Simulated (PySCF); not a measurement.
**NMR shielding calculation of C₃H₇BO₂**

System: C₃H₇BO₂.
Method: GIAO B97-D/pcSseg-1 NMR shielding, non-relativistic, gas phase (PySCF 2.14.0).

The geometry comes from this level: PBE0-D3(BJ)/def2-SVP. Figures and captions count atoms from 1; the log counts them from 0 in places.

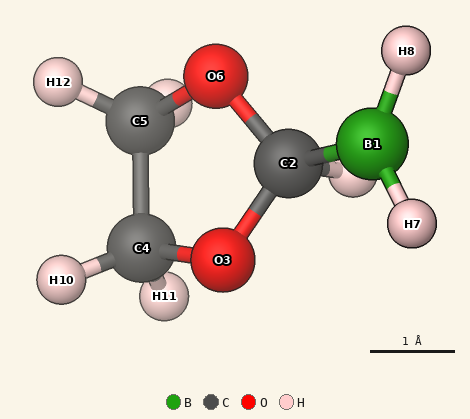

Figure 1. The structure as given in the input (ball-and-stick view, seen at a tilt; atoms are numbered from 1 in the order of the input). Bond lengths as drawn: B–C 1.56 Å, B–H 1.20 Å, C–C 1.55 Å, C–H 1.10 to 1.14 Å and C–O 1.40 to 1.41 Å.

Summary:

- outcome: converged
- total energy: −293.533534 hartree
- HOMO: −5.96 eV
- LUMO: −2.42 eV
- dipole moment: 1.75 D
- isotropic shielding, B: 30.3 ppm
- isotropic shielding, C: 63.1 to 111.8 ppm
- isotropic shielding, O: 235.7 to 239.2 ppm
- isotropic shielding, H: 24.5 to 27.7 ppm
- hardware: 1 CPU thread, shared host
- wall time: 26 s
- peak memory: 0.7 GiB

Input file:
```
{"job": {"kind": "nmr", "xc": "B97-D", "basis": "pcSseg-1", "pop": false}, "charge": 0, "multiplicity": 1}
B      2.058084    -0.393709     1.242333
C      0.731596    -0.241203     0.444782
O     -0.435337    -0.734194     1.033365
C     -1.502864    -0.261992     0.245607
C     -0.895848     0.924584    -0.538876
O      0.413912     1.028358    -0.038385
H      2.183456    -1.326794     1.993973
H      2.985541     0.325550     0.970243
H      1.014964    -0.912700    -0.435857
H     -2.328027     0.031955     0.911555
H     -1.871048    -1.048095    -0.439510
H     -1.415879     1.878282    -0.367472
H     -0.889679     0.720608    -1.626593
```

The first line tells a small driver script what to run in PySCF; the rest is the geometry in Å.

Command:
```bash
OMP_NUM_THREADS=1 python <driver script> task.json out
```

What the program printed:
```
coarse grid: 10856 points
cycle   1  E = -293.3396822789  dE =  6.895e-01  |g| = 8.320e-01  |ddm| = 3.113e+00
cycle   2  E = -293.0053336738  dE =  3.343e-01  |g| = 1.557e+00  |ddm| = 2.346e+00
cycle   3  E = -293.4627101835  dE = -4.574e-01  |g| = 1.258e-01  |ddm| = 1.806e+00
cycle   4  E = -293.4658124182  dE = -3.102e-03  |g| = 4.189e-02  |ddm| = 1.225e-01
cycle   5  E = -293.4661863731  dE = -3.740e-04  |g| = 1.778e-02  |ddm| = 4.517e-02
cycle   6  E = -293.4662566204  dE = -7.025e-05  |g| = 2.749e-03  |ddm| = 1.528e-02
cycle   7  E = -293.4662587143  dE = -2.094e-06  |g| = 8.740e-04  |ddm| = 4.065e-03
final grid: 104856 points
cycle   8  E = -293.5335224562  dE = -9.225e-05  |g| = 7.366e-03  |ddm| = 3.147e-02
cycle   9  E = -293.5335082669  dE =  1.419e-05  |g| = 1.066e-02  |ddm| = 1.597e-02
cycle  10  E = -293.5335339101  dE = -2.564e-05  |g| = 1.255e-03  |ddm| = 1.071e-02
cycle  11  E = -293.5335341640  dE = -2.539e-07  |g| = 5.216e-04  |ddm| = 1.218e-03
cycle  12  E = -293.5335342204  dE = -5.637e-08  |g| = 6.729e-05  |ddm| = 4.361e-04
cycle  13  E = -293.5335342209  dE = -4.816e-10  |g| = 5.053e-05  |ddm| = 8.141e-05
cycle  14  E = -293.5335342213  dE = -4.453e-10  |g| = 5.976e-06  |ddm| = 3.908e-05
```

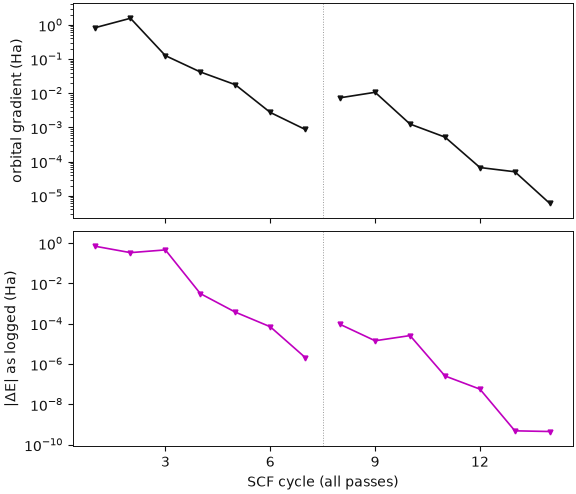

Figure 2. Convergence of the self-consistent field: orbital gradient and size of the energy change against the SCF cycle. The dotted line marks the change from a coarse to the final integration grid. The first 7 cycles use a coarse grid, the final grid takes over at cycle 8, and the field converges after 14 cycles in all.

```
converged SCF energy = -293.5335342213

GIAO shielding tensors (ppm)
atom      isotropic    diamagn.    paramagn.     s11        s22        s33       span
  0 B       30.300     190.804    -160.504    -16.603    -16.038    123.540    140.143
  1 C       63.067     248.276    -185.209     37.468     70.193     81.540     44.072
  2 O      239.211     396.859    -157.648    135.649    265.270    316.713    181.063
  3 C      111.772     246.912    -135.140     78.458     96.468    160.391     81.932
  4 C      111.388     246.929    -135.540     77.684     95.767    160.714     83.030
  5 O      235.727     396.913    -161.187    137.205    259.540    310.435    173.230
  6 H       24.503      28.546      -4.042     19.081     26.957     27.472      8.390
  7 H       24.510      28.643      -4.133     19.063     26.960     27.506      8.443
  8 H       26.544      30.777      -4.233     20.479     28.300     30.852     10.374
  9 H       27.503      28.756      -1.253     23.745     25.725     33.039      9.294
 10 H       27.671      29.624      -1.954     23.644     26.346     33.022      9.378
 11 H       27.448      28.927      -1.479     23.968     25.643     32.732      8.764
 12 H       27.718      30.003      -2.285     23.366     26.574     33.213      9.846
```

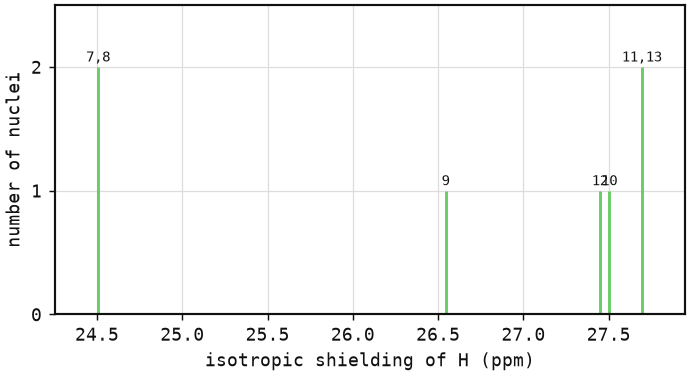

Figure 3. Isotropic shieldings of the hydrogen nuclei in this fixed geometry, labelled by atom number; shielding grows to the right, so chemical shift grows to the left. The least shielded is H7 (24.5 ppm), the most shielded H13 (27.7 ppm).

Hardware used: one thread of Arm Neoverse N1. The machine was shared with other jobs.
